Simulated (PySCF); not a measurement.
Geometry relaxation, with input and output: CH9NOSi2

System: CH9NOSi2, SMILES CN([SiH3])[SiH2]O.
Method: PBE0-D3(BJ)/def2-SVP geometry optimisation, gas phase (PySCF 2.14.0).

It belongs to a series of runs on one base structure; here: constitutional isomer.

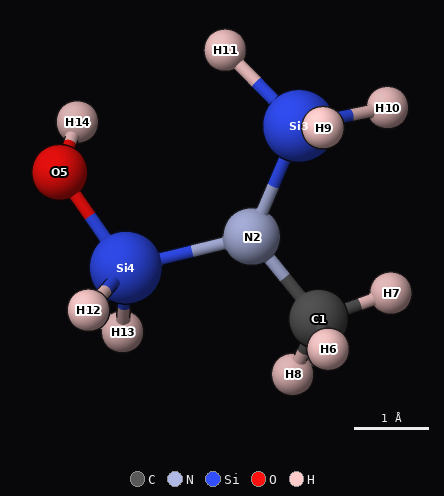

The starting structure (ball-and-stick view, seen at a tilt; atoms are numbered from 1 in the order of the input). Bond lengths as drawn: C–H 1.06 to 1.11 Å, C–N 1.45 Å, H–O 0.97 Å, H–Si 1.44 to 1.47 Å, N–Si 1.74 to 1.77 Å and O–Si 1.59 Å.

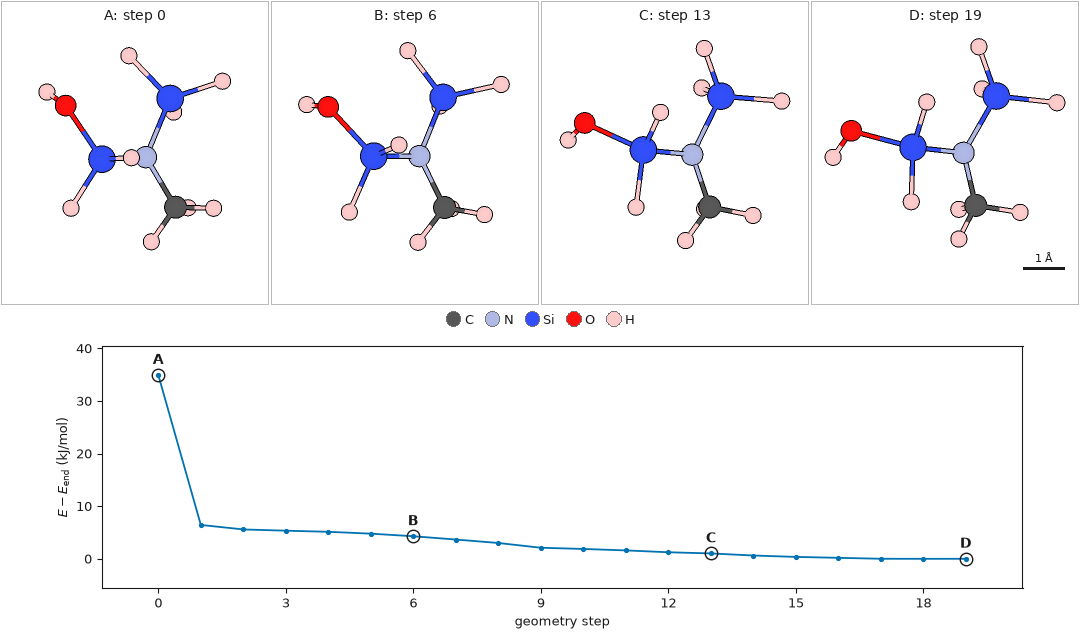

Frames of the relaxation (ball-and-stick view, seen at a tilt) above the curves, on which the letters mark them (steps are counted from 0).

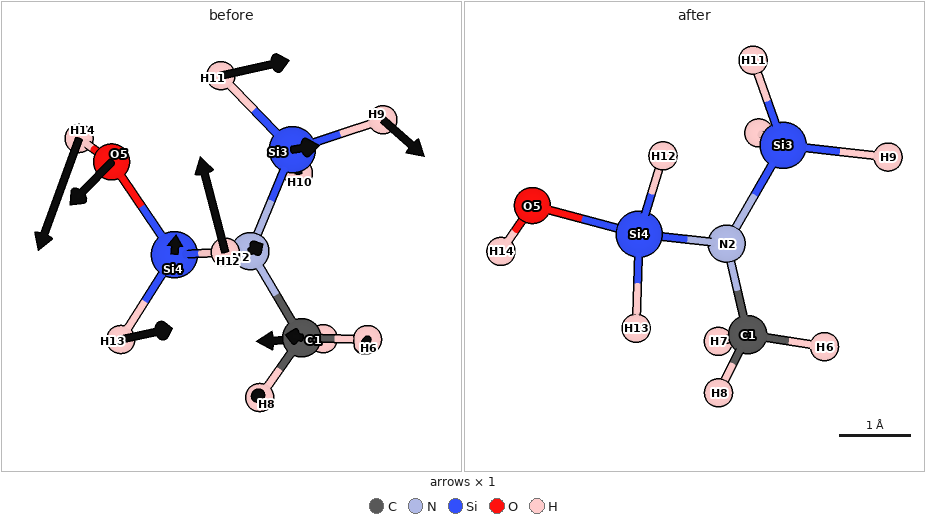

Before (left) and after (right) the relaxation, at one scale (ball-and-stick view, seen at a tilt). The black arrows give the displacements, at true length. After 19 geometry steps the energy has fallen by 34.9 kJ/mol. The largest force component goes from 2.5 to 0.016 eV/Å. The atom that moves furthest after the best rigid fit is H14 (1.76 Å). Largest moves by element: H 1.76 Å, O 1.09 Å, Si 0.49 Å, C 0.29 Å, N 0.29 Å. Distances before and after: Si4–O5 1.590 → 1.666 Å, Si3–H9 1.440 → 1.497 Å, C1–H8 1.059 → 1.102 Å, Si4–H12 1.446 → 1.483 Å. Among the angles that change: N2–Si3–H10 105.7° → 111.6°, C1–N2–Si4 115.0° → 120.5°, N2–Si4–O5 111.1° → 115.3°. (Atoms are counted from 1 in the order of the input.)

These pictures come from the run below.

## The input
```
{"job": {"xc": "PBE0", "basis": "def2-SVP", "d3": "d3bj", "grid": 1, "shake": 0.01, "kind": "geom"}, "charge": 0, "multiplicity": 1}
C     -1.030890    -1.344150     0.244900
N     -0.190030    -0.172420     0.393780
Si    -1.006580     1.344480     0.652220
Si     1.484050    -0.374070    -0.160070
O      2.369290     0.890620     0.220790
H     -1.467730    -1.373370    -0.773250
H     -1.873430    -1.265680     0.943270
H     -0.479780    -2.230210     0.425230
H     -1.754150     1.785400    -0.496370
H     -1.905060     1.123040     1.796590
H      0.024810     2.329760     1.014560
H      1.594470    -0.400370    -1.602090
H      1.895380    -1.588180     0.492230
H      2.332510     1.260050     1.120480
```

The first line tells a small driver script what to run in PySCF; the rest is the geometry in Å.

Launched with:
```bash
OMP_NUM_THREADS=1 python <driver script> task.json out
```

## Log
```
step   0  E = -751.79119149  max force = 0.047715
step   1  E = -751.80204727  max force = 0.006909
step   2  E = -751.80237274  max force = 0.002820
step   3  E = -751.80246290  max force = 0.001507
step   4  E = -751.80254333  max force = 0.002319
step   5  E = -751.80267814  max force = 0.003480
step   6  E = -751.80286595  max force = 0.004419
step   7  E = -751.80310412  max force = 0.004331
step   8  E = -751.80335448  max force = 0.002698
step   9  E = -751.80369842  max force = 0.002767
step  10  E = -751.80378600  max force = 0.001255
step  11  E = -751.80389088  max force = 0.001087
step  12  E = -751.80402501  max force = 0.000988
step  13  E = -751.80411044  max force = 0.001192
step  14  E = -751.80426112  max force = 0.001107
step  15  E = -751.80436178  max force = 0.000995
step  16  E = -751.80442776  max force = 0.000936
step  17  E = -751.80449658  max force = 0.000631
step  18  E = -751.80449974  max force = 0.000492
step  19  E = -751.80449785  max force = 0.000306
optimisation converged
```

## Trajectory as extended XYZ (Å, eV, eV/Å), 16 of the 20 frames kept, from step=0 to step=19
```
14
Properties=species:S:1:pos:R:3:forces:R:3 step=0 energy=-20457.28032
C    -1.0309   -1.3441    0.2449   -0.9526   1.7546  -0.6215
N    -0.1900   -0.1724    0.3938    0.9332   0.1597  -0.2711
Si   -1.0066    1.3445    0.6522    0.9293  -0.8306   0.6169
Si    1.4841   -0.3741   -0.1601   -2.4536  -0.5426   0.0630
O     2.3693    0.8906    0.2208    1.3669   2.3671   1.3900
H    -1.4677   -1.3734   -0.7732   -0.0318  -0.3527   0.0427
H    -1.8734   -1.2657    0.9433   -0.1576  -0.3379   0.2036
H    -0.4798   -2.2302    0.4252    0.6784  -1.4498   0.3060
H    -1.7542    1.7854   -0.4964   -0.6830   0.4648  -0.8716
H    -1.9051    1.1230    1.7966   -0.4391   0.0894   0.3088
H     0.0248    2.3298    1.0146    0.2023   0.3955   0.0404
H     1.5945   -0.4004   -1.6021    0.0871  -0.3354  -0.9193
H     1.8954   -1.5882    0.4922    0.4359  -1.0989   0.3147
H     2.3325    1.2600    1.1205    0.0845  -0.2833  -0.6025
14
Properties=species:S:1:pos:R:3:forces:R:3 step=1 energy=-20457.57572
C    -1.0451   -1.3343    0.2658    0.1738  -0.3518   0.0911
N    -0.1927   -0.1588    0.3775    0.0476   0.0789  -0.0778
Si   -0.9910    1.3668    0.6734   -0.1303   0.1076  -0.1288
Si    1.4432   -0.3355   -0.2096    0.1031   0.0963   0.1747
O     2.3755    0.9711    0.2567   -0.2267  -0.3514  -0.3553
H    -1.5107   -1.4436   -0.7295   -0.0207   0.0057  -0.0670
H    -1.8614   -1.3075    1.0061    0.0019   0.0039   0.0396
H    -0.4646   -2.2658    0.4599   -0.1732   0.2894  -0.0468
H    -1.8006    1.8594   -0.5006    0.0801  -0.0726   0.0930
H    -1.9503    1.1982    1.8107    0.0362  -0.0356   0.0099
H     0.0231    2.4049    1.0050    0.0416  -0.0173   0.0125
H     1.5426   -0.3975   -1.6963    0.0210   0.0929   0.0111
H     1.9348   -1.6398    0.3503    0.0019   0.0767  -0.0120
H     2.4894    1.0649    1.2026    0.0436   0.0774   0.2558
14
Properties=species:S:1:pos:R:3:forces:R:3 step=3 energy=-20457.58703
C    -1.0502   -1.3389    0.2636   -0.0217   0.0324   0.0108
N    -0.1970   -0.1598    0.3585   -0.0199  -0.0170  -0.0564
Si   -0.9943    1.3657    0.6565    0.0260  -0.0030   0.0227
Si    1.4442   -0.3341   -0.2049    0.0112   0.0383   0.0094
O     2.3688    0.9560    0.2828    0.0138  -0.0232   0.0775
H    -1.5254   -1.4543   -0.7289   -0.0004   0.0044   0.0136
H    -1.8574   -1.3039    1.0151    0.0005  -0.0012  -0.0055
H    -0.4727   -2.2561    0.4610    0.0329  -0.0522   0.0012
H    -1.8116    1.8444   -0.5048   -0.0187   0.0046  -0.0149
H    -1.9281    1.1856    1.8125   -0.0003   0.0077   0.0032
H     0.0351    2.3935    0.9766   -0.0031   0.0073  -0.0036
H     1.5734   -0.3434   -1.6903   -0.0005   0.0065  -0.0008
H     1.9337   -1.6394    0.3408   -0.0100  -0.0216  -0.0033
H     2.4735    1.0670    1.2334   -0.0098   0.0171  -0.0537
14
Properties=species:S:1:pos:R:3:forces:R:3 step=4 energy=-20457.58922
C    -1.0479   -1.3444    0.2615   -0.0434   0.1192   0.0072
N    -0.2006   -0.1588    0.3413   -0.0394  -0.0202  -0.0273
Si   -0.9981    1.3670    0.6432    0.0412  -0.0545   0.0374
Si    1.4463   -0.3272   -0.2041   -0.0264  -0.0274  -0.0261
O     2.3711    0.9436    0.3198    0.0782   0.0798   0.0722
H    -1.5330   -1.4656   -0.7253   -0.0001  -0.0031   0.0097
H    -1.8476   -1.3091    1.0210    0.0001  -0.0038  -0.0059
H    -0.4636   -2.2560    0.4572    0.0570  -0.0838   0.0047
H    -1.8335    1.8344   -0.5081   -0.0306   0.0153  -0.0239
H    -1.9110    1.1902    1.8164   -0.0077   0.0149  -0.0012
H     0.0353    2.3973    0.9430   -0.0075   0.0069  -0.0120
H     1.5980   -0.2995   -1.6874    0.0022  -0.0086   0.0056
H     1.9176   -1.6467    0.3223   -0.0044  -0.0306  -0.0132
H     2.4590    1.0572    1.2711   -0.0192  -0.0042  -0.0275
14
Properties=species:S:1:pos:R:3:forces:R:3 step=5 energy=-20457.59289
C    -1.0430   -1.3471    0.2594   -0.0152   0.1139  -0.0027
N    -0.2011   -0.1560    0.3081   -0.0558   0.0035   0.0200
Si   -1.0110    1.3627    0.6157    0.0628  -0.0523   0.0231
Si    1.4580   -0.3114   -0.2039   -0.0907  -0.1083  -0.0507
O     2.3834    0.9175    0.4013    0.1386   0.1789   0.0517
H    -1.5500   -1.4786   -0.7144   -0.0008  -0.0117  -0.0001
H    -1.8260   -1.3080    1.0362    0.0013  -0.0105  -0.0007
H    -0.4476   -2.2530    0.4494    0.0390  -0.0744  -0.0004
H    -1.8914    1.7983   -0.5145   -0.0311   0.0101  -0.0162
H    -1.8797    1.1965    1.8240   -0.0095   0.0122  -0.0055
H     0.0199    2.4094    0.8633   -0.0059   0.0103  -0.0182
H     1.6554   -0.2076   -1.6782    0.0014  -0.0153   0.0091
H     1.8924   -1.6634    0.2705    0.0009  -0.0214  -0.0221
H     2.4328    1.0229    1.3552   -0.0351  -0.0351   0.0126
14
Properties=species:S:1:pos:R:3:forces:R:3 step=6 energy=-20457.59800
C    -1.0305   -1.3525    0.2581    0.0142   0.0591  -0.0130
N    -0.2026   -0.1511    0.2596   -0.0409   0.0085   0.0617
Si   -1.0283    1.3587    0.5696    0.0437  -0.0209  -0.0184
Si    1.4735   -0.2817   -0.2022   -0.1339  -0.1682  -0.0688
O     2.3929    0.8720    0.5407    0.1822   0.2272   0.0209
H    -1.5704   -1.5017   -0.6946   -0.0040  -0.0112  -0.0113
H    -1.7870   -1.3126    1.0611    0.0038  -0.0116   0.0076
H    -0.4166   -2.2502    0.4358    0.0023  -0.0211  -0.0068
H    -1.9869    1.7319   -0.5197   -0.0154  -0.0032   0.0004
H    -1.8190    1.2256    1.8348   -0.0051   0.0074  -0.0037
H    -0.0062    2.4333    0.7135   -0.0023   0.0043  -0.0173
H     1.7409   -0.0504   -1.6501   -0.0072  -0.0087   0.0069
H     1.8578   -1.6816    0.1677    0.0137   0.0037  -0.0198
H     2.3743    0.9424    1.4977   -0.0512  -0.0652   0.0615
14
Properties=species:S:1:pos:R:3:forces:R:3 step=8 energy=-20457.61129
C    -0.9952   -1.3662    0.2614    0.0302  -0.0718  -0.0064
N    -0.2081   -0.1431    0.1781    0.0608   0.0147   0.0592
Si   -1.0527    1.3600    0.4626   -0.0653   0.0216  -0.0714
Si    1.4961   -0.2070   -0.1845   -0.0722  -0.1280  -0.0388
O     2.3758    0.7428    0.8531    0.0885   0.1387  -0.0547
H    -1.5968   -1.5478   -0.6471   -0.0119   0.0035  -0.0146
H    -1.6942   -1.3376    1.1163    0.0123  -0.0082   0.0136
H    -0.3425   -2.2462    0.4031   -0.0641   0.0834  -0.0128
H    -2.1694    1.5716   -0.5165    0.0311  -0.0222   0.0226
H    -1.6646    1.3575    1.8308    0.0169   0.0030   0.0034
H    -0.0713    2.4755    0.3438    0.0116  -0.0074   0.0043
H     1.8708    0.3221   -1.5238   -0.0191   0.0236   0.0034
H     1.8338   -1.6645   -0.1004    0.0231   0.0377   0.0165
H     2.2103    0.6650    1.7950   -0.0421  -0.0885   0.0757
14
Properties=species:S:1:pos:R:3:forces:R:3 step=9 energy=-20457.62065
C    -0.9596   -1.3788    0.2722    0.0188  -0.1127  -0.0039
N    -0.2081   -0.1406    0.1312    0.0912   0.0472  -0.0209
Si   -1.0665    1.3623    0.3642   -0.1423   0.0530  -0.0336
Si    1.5093   -0.1244   -0.1520    0.0833  -0.0183   0.0956
O     2.3255    0.5962    1.1163   -0.0744  -0.0546  -0.1295
H    -1.6136   -1.5741   -0.5967   -0.0128   0.0201   0.0064
H    -1.6013   -1.3694    1.1717    0.0142  -0.0039   0.0052
H    -0.2823   -2.2454    0.3677   -0.0434   0.0791  -0.0116
H    -2.2959    1.4129   -0.4924    0.0382  -0.0067   0.0074
H    -1.5172    1.5254    1.7844    0.0156  -0.0054   0.0030
H    -0.1474    2.4786   -0.0013    0.0108  -0.0160   0.0131
H     1.9110    0.6879   -1.3293   -0.0253   0.0331   0.0020
H     1.8893   -1.5575   -0.3557   -0.0100   0.0055   0.0481
H     2.0489    0.3091    1.9918    0.0361  -0.0204   0.0186
14
Properties=species:S:1:pos:R:3:forces:R:3 step=10 energy=-20457.62303
C    -0.9750   -1.3714    0.2730   -0.0129  -0.0325  -0.0071
N    -0.2066   -0.1388    0.1666    0.0292  -0.0363   0.0262
Si   -1.0672    1.3634    0.4060   -0.0289   0.0191  -0.0354
Si    1.5020   -0.1592   -0.1665    0.0398   0.0645   0.0234
O     2.3594    0.6697    1.0002   -0.0602  -0.0393  -0.0311
H    -1.6117   -1.5497   -0.6126   -0.0090   0.0100   0.0096
H    -1.6358   -1.3649    1.1583    0.0002   0.0030   0.0080
H    -0.3090   -2.2432    0.3757   -0.0070   0.0157  -0.0120
H    -2.2402    1.4680   -0.5194    0.0071  -0.0056   0.0007
H    -1.5964    1.4619    1.8043    0.0052  -0.0058   0.0034
H    -0.1173    2.4833    0.1478    0.0025  -0.0048   0.0004
H     1.8624    0.5396   -1.4285    0.0241   0.0216   0.0109
H     1.8768   -1.6054   -0.2416   -0.0263  -0.0063   0.0158
H     2.1507    0.4289    1.9085    0.0362  -0.0032  -0.0129
14
Properties=species:S:1:pos:R:3:forces:R:3 step=11 energy=-20457.62589
C    -0.9680   -1.3705    0.2754   -0.0130   0.0008   0.0057
N    -0.2060   -0.1346    0.1569    0.0053  -0.0056   0.0042
Si   -1.0767    1.3646    0.3841   -0.0040  -0.0046  -0.0204
Si    1.5057   -0.1409   -0.1580    0.0326   0.0386   0.0244
O     2.3590    0.6282    1.0513   -0.0559  -0.0309  -0.0152
H    -1.6212   -1.5472   -0.5982   -0.0073   0.0096   0.0083
H    -1.6113   -1.3696    1.1737    0.0026  -0.0008   0.0053
H    -0.2971   -2.2392    0.3616    0.0073  -0.0086  -0.0123
H    -2.2683    1.4319   -0.5195   -0.0021   0.0016  -0.0055
H    -1.5765    1.4912    1.7909   -0.0015  -0.0009   0.0003
H    -0.1424    2.4862    0.0805    0.0018  -0.0001   0.0030
H     1.8766    0.6195   -1.3805    0.0096   0.0096   0.0094
H     1.8761   -1.5836   -0.2921   -0.0150  -0.0104   0.0056
H     2.1422    0.3462    1.9458    0.0396   0.0017  -0.0128
14
Properties=species:S:1:pos:R:3:forces:R:3 step=13 energy=-20457.63186
C    -0.9527   -1.3569    0.2924    0.0075   0.0613   0.0465
N    -0.2068   -0.1129    0.1476   -0.0483   0.0490  -0.0416
Si   -1.1134    1.3738    0.3231    0.0510  -0.0326   0.0056
Si    1.5109   -0.0930   -0.1267   -0.0037  -0.0290   0.0027
O     2.3824    0.4890    1.1682   -0.0252   0.0023   0.0528
H    -1.6755   -1.5041   -0.5299   -0.0039   0.0013   0.0018
H    -1.5199   -1.3908    1.2407    0.0085  -0.0100  -0.0018
H    -0.2743   -2.2223    0.2905    0.0254  -0.0440  -0.0189
H    -2.3246    1.3442   -0.5546   -0.0153   0.0126  -0.0120
H    -1.5814    1.5718    1.7324   -0.0184   0.0007  -0.0050
H    -0.2169    2.5003   -0.0656   -0.0044   0.0064   0.0092
H     1.8876    0.8351   -1.2239   -0.0137  -0.0196  -0.0115
H     1.8632   -1.5130   -0.4353    0.0144  -0.0046  -0.0211
H     2.2135    0.0607    2.0131    0.0260   0.0061  -0.0066
14
Properties=species:S:1:pos:R:3:forces:R:3 step=14 energy=-20457.63596
C    -0.9399   -1.3424    0.3097    0.0267   0.0357   0.0568
N    -0.2104   -0.0911    0.1470   -0.0458   0.0442  -0.0569
Si   -1.1443    1.3832    0.2755    0.0358  -0.0146   0.0095
Si    1.5117   -0.0590   -0.0933   -0.0120  -0.0348  -0.0021
O     2.3955    0.3767    1.2491   -0.0012   0.0105   0.0469
H    -1.7308   -1.4558   -0.4530   -0.0030  -0.0009   0.0028
H    -1.4233   -1.4209    1.3011    0.0077  -0.0076  -0.0031
H    -0.2640   -2.2049    0.2082    0.0107  -0.0245  -0.0182
H    -2.3428    1.3007   -0.6175   -0.0046   0.0132  -0.0074
H    -1.6382    1.6171    1.6703   -0.0181  -0.0083  -0.0032
H    -0.2645    2.5166   -0.1306   -0.0088   0.0072   0.0071
H     1.8802    0.9829   -1.0844   -0.0081  -0.0208  -0.0209
H     1.8617   -1.4434   -0.5393    0.0187   0.0064  -0.0115
H     2.3013   -0.1774    2.0292    0.0020  -0.0056   0.0004
14
Properties=species:S:1:pos:R:3:forces:R:3 step=15 energy=-20457.63870
C    -0.9292   -1.3266    0.3255    0.0260  -0.0005   0.0475
N    -0.2135   -0.0702    0.1460   -0.0165   0.0321  -0.0512
Si   -1.1698    1.3920    0.2401    0.0143  -0.0075   0.0161
Si    1.5125   -0.0388   -0.0665   -0.0227  -0.0284  -0.0124
O     2.4020    0.2898    1.3017    0.0192   0.0268   0.0247
H    -1.7801   -1.4103   -0.3736   -0.0030  -0.0022   0.0041
H    -1.3303   -1.4452    1.3491    0.0056  -0.0016  -0.0001
H    -0.2668   -2.1851    0.1313   -0.0038  -0.0020  -0.0063
H    -2.3394    1.2868   -0.6894    0.0061   0.0124  -0.0030
H    -1.7157    1.6240    1.6160   -0.0100  -0.0120   0.0001
H    -0.2989    2.5408   -0.1395   -0.0018   0.0035   0.0005
H     1.8788    1.0698   -0.9819   -0.0031  -0.0097  -0.0150
H     1.8622   -1.3916   -0.6022    0.0112   0.0095  -0.0044
H     2.3801   -0.3530    2.0155   -0.0215  -0.0205  -0.0005
14
Properties=species:S:1:pos:R:3:forces:R:3 step=16 energy=-20457.64049
C    -0.9241   -1.3188    0.3364    0.0117  -0.0224   0.0332
N    -0.2149   -0.0614    0.1407    0.0040   0.0058  -0.0481
Si   -1.1757    1.3973    0.2318   -0.0075  -0.0011   0.0125
Si    1.5116   -0.0379   -0.0671   -0.0179  -0.0128  -0.0087
O     2.3988    0.2646    1.3087    0.0276   0.0343   0.0122
H    -1.8016   -1.3953   -0.3299   -0.0037   0.0000   0.0020
H    -1.2858   -1.4478    1.3733    0.0029  -0.0012   0.0046
H    -0.2713   -2.1765    0.1062   -0.0113   0.0127   0.0023
H    -2.3261    1.3046   -0.7231    0.0096   0.0082  -0.0016
H    -1.7541    1.6069    1.5982    0.0004  -0.0114   0.0004
H    -0.3031    2.5553   -0.1138    0.0079  -0.0006  -0.0017
H     1.8823    1.0783   -0.9714   -0.0007   0.0003  -0.0009
H     1.8598   -1.3849   -0.6185    0.0019   0.0071  -0.0041
H     2.3960   -0.4022    2.0005   -0.0250  -0.0189  -0.0021
14
Properties=species:S:1:pos:R:3:forces:R:3 step=18 energy=-20457.64245
C    -0.9146   -1.3131    0.3555   -0.0040  -0.0089   0.0059
N    -0.2172   -0.0564    0.1157    0.0099  -0.0201  -0.0185
Si   -1.1771    1.4013    0.2165   -0.0138   0.0094  -0.0006
Si    1.5106   -0.0329   -0.0768   -0.0088   0.0042  -0.0002
O     2.3792    0.2318    1.3200    0.0253   0.0049  -0.0102
H    -1.8293   -1.3904   -0.2586   -0.0006   0.0033   0.0016
H    -1.2163   -1.4401    1.4118   -0.0002  -0.0015   0.0036
H    -0.2780   -2.1719    0.0876   -0.0029   0.0072   0.0025
H    -2.3106    1.3389   -0.7604    0.0029  -0.0011  -0.0003
H    -1.7796    1.5770    1.5773    0.0036  -0.0011   0.0016
H    -0.2953    2.5633   -0.0899    0.0031  -0.0010   0.0014
H     1.8892    1.1020   -0.9538   -0.0032   0.0059   0.0081
H     1.8670   -1.3650   -0.6578   -0.0032  -0.0013   0.0039
H     2.3639   -0.4622    1.9849   -0.0079   0.0002   0.0012
14
Properties=species:S:1:pos:R:3:forces:R:3 step=19 energy=-20457.64240
C    -0.9157   -1.3162    0.3602   -0.0038   0.0157   0.0040
N    -0.2180   -0.0612    0.1104    0.0010  -0.0114   0.0012
Si   -1.1744    1.3988    0.2221    0.0097  -0.0036  -0.0007
Si    1.5092   -0.0365   -0.0889   -0.0087   0.0035  -0.0047
O     2.3836    0.2515    1.3001    0.0118  -0.0102  -0.0020
H    -1.8296   -1.3984   -0.2544   -0.0008  -0.0001   0.0013
H    -1.2186   -1.4337    1.4174    0.0007  -0.0020  -0.0002
H    -0.2783   -2.1764    0.1008    0.0034  -0.0065  -0.0025
H    -2.3073    1.3506   -0.7557   -0.0044  -0.0017  -0.0009
H    -1.7739    1.5612    1.5857   -0.0017   0.0042   0.0005
H    -0.2871    2.5593   -0.0740   -0.0012   0.0010   0.0010
H     1.8858    1.0860   -0.9826   -0.0060   0.0031   0.0021
H     1.8632   -1.3771   -0.6510    0.0004  -0.0009   0.0007
H     2.3531   -0.4258    1.9818   -0.0003   0.0088   0.0001
```

## Results in brief

- outcome: converged
- total energy: −751.804498 hartree
- dipole moment: 2.14 D
- point group: C1
- hardware: 1 CPU thread, shared host
- wall time: 2.1 min
- peak memory: 0.49 GiB

Hardware used: one thread of Arm Neoverse V1. The machine was shared with other jobs.
